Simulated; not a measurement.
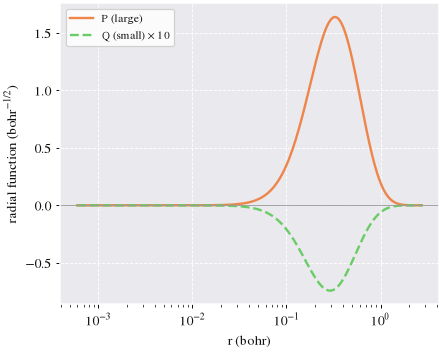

The Po²¹⁺ ion; electrons: [Kr] 4d10 4f12 5s2 5p1 5d2 (4f5/2: 6, 4f7/2: 6, 5p1/2: 1, 5d3/2: 2). Method: Dirac Kohn-Sham, SOGGA, spin-unpolarised, spherical densities, finite nucleus; computed with the in-house radial solver.

The plot shows the large and small radial components of one occupied spinor.

Q: Which spinor (n, l, j) is it?

Answer: It is 4f7/2. The spinor has κ = −4: the large component has l = 3 and 0 radial nodes, the small one has l = 4. The small component carries 0.18 % of the norm; ⟨r⟩ = 0.406 bohr and the eigenvalue is −684.6 eV. The nodes of P give n − l − 1 and its extent picks the shell; Q has as many nodes as P for κ < 0 and one more for κ > 0.

Run time: the run behind this needed 0.21 s of wall time on one thread (processor not recorded).
